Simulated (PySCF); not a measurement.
**C7H8ClFSi: density, localisation and related maps**

Input file:

```
{"job": {"kind": "nmr", "xc": "PBE0", "basis": "pcSseg-1"}, "charge": 0, "multiplicity": 1}
C      3.667286     2.151606     1.151209
C      2.354141     2.006668     1.290296
Cl     1.553410     2.378173     2.795742
C      1.483784     1.558076     0.277210
C      0.702995     1.184349    -0.567120
Si    -0.449818     0.606574    -1.893419
F      0.458642     0.376444    -3.211037
C     -1.210133    -1.052991    -1.475835
C     -1.905141    -1.322916    -0.376679
C     -2.522398    -2.641534    -0.060205
H      4.141557     1.916694     0.214577
H      4.287524     2.502225     1.955948
H     -1.381927     1.665253    -2.260683
H     -1.081127    -1.847086    -2.203590
H     -2.054058    -0.553838     0.371051
H     -2.123028    -3.025355     0.878534
H     -3.599732    -2.530623     0.064539
H     -2.330735    -3.365403    -0.848837
```

Launched as:

```sh
OMP_NUM_THREADS=1 python probes_run.py task.json out
```

Geometry: GFN2-xTB.

Computed with PySCF 2.14.0, PBE0/pcSseg-1, SCF density, gas phase, non-relativistic.

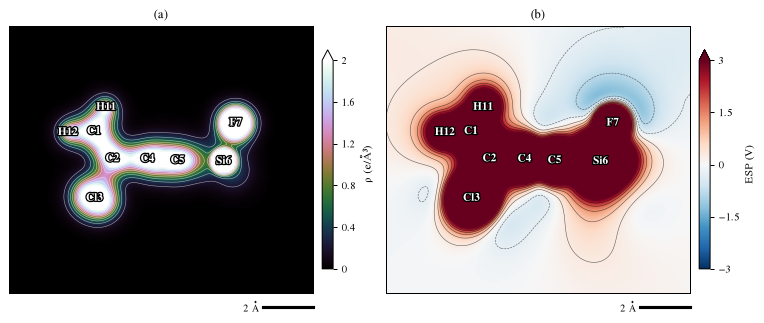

Figure 1. (a) electron density; (b) electrostatic potential on the plane of atoms C2, C1 and H11.

Read the bonding off the picture.

- Atoms in the plane: C, Cl, Si, F and H.
- C–C (1.21 Å): ρ at the midpoint is about 2.7 e/Å³.
- Si–F (1.62 Å): the density is about 1 e/Å³ at the midpoint.
- C–Cl (1.75 Å): ρ is about 1.4 e/Å³ halfway.
- C–Si (1.85 Å): the density is about 0.93 e/Å³ at the midpoint.
- C–H (1.07 Å): the density is about 2.1 e/Å³ at the midpoint.
- In this plane, outside the dense part of the molecule, the potential is most negative (−1.3 V) near F7.

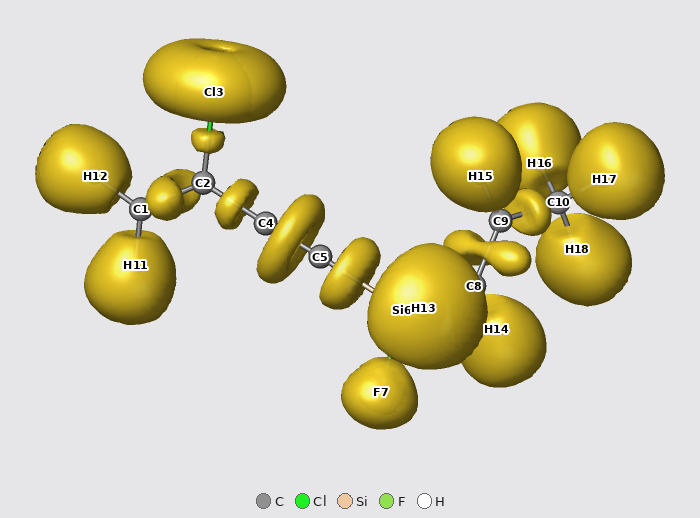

Figure 2. Isosurface of the electron localisation function at 0.8 (yellow), seen at a tilt. Core shells and regions of very low density are left out.

Where are the electrons localised?

The surface consists of five regions between bonded C–C atoms (shared pairs), one region between bonded C–Cl atoms (shared pairs), two regions between bonded C–Si atoms (shared pairs), eight regions around hydrogen nuclei, one ring or bowl of non-bonding electrons around Cl and one region wrapped around F (its lone pairs, merged into a ring or cap). Along the contacts the grid gives the following. C–C (1.21 Å): the ELF peaks at about 0.85 between the atoms: a multiple bond. Si–F (1.62 Å): the ELF peaks at about 0.85 in the valence shell of F, 0.6 Å from its nucleus, and is about 0.50 at the midpoint.

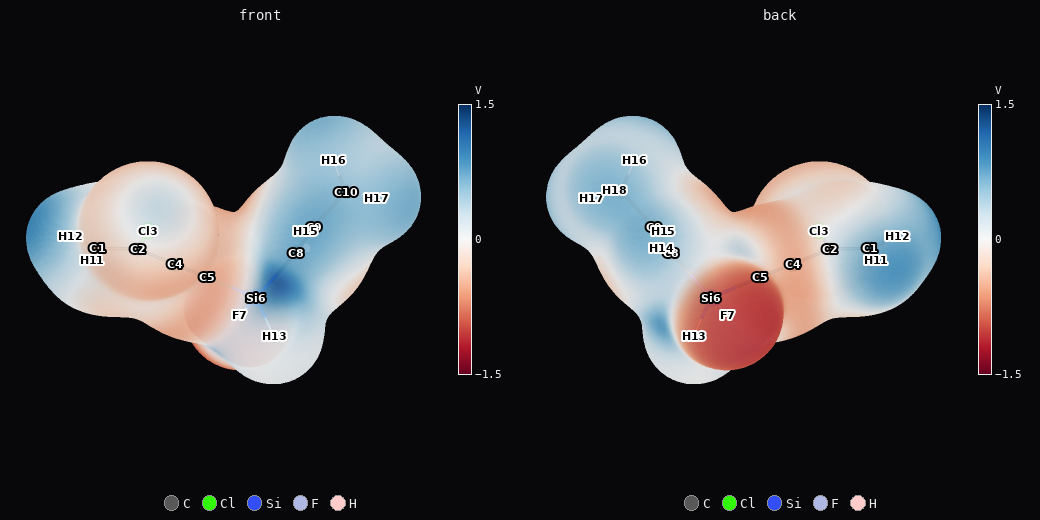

Figure 3. The electrostatic potential painted on the density surface at 0.001 e/bohr³, seen from the front and from behind; red is negative and blue positive.

Describe the electrostatic potential map.

The most negative region (about −1.1 V) lies over F7, the most positive (about +1.0 V) over Si6. Cl3 shows a σ-hole: about +0.3 V at the tip opposite its bond, against about −0.4 V on its flanks.

The PBE0/pcSseg-1 NMR shielding run behind this (18 atoms in its input) took 1.9 min of wall time on one thread of Arm Neoverse N1, with a peak memory of 1 GiB. The host was shared, so the time is rough.
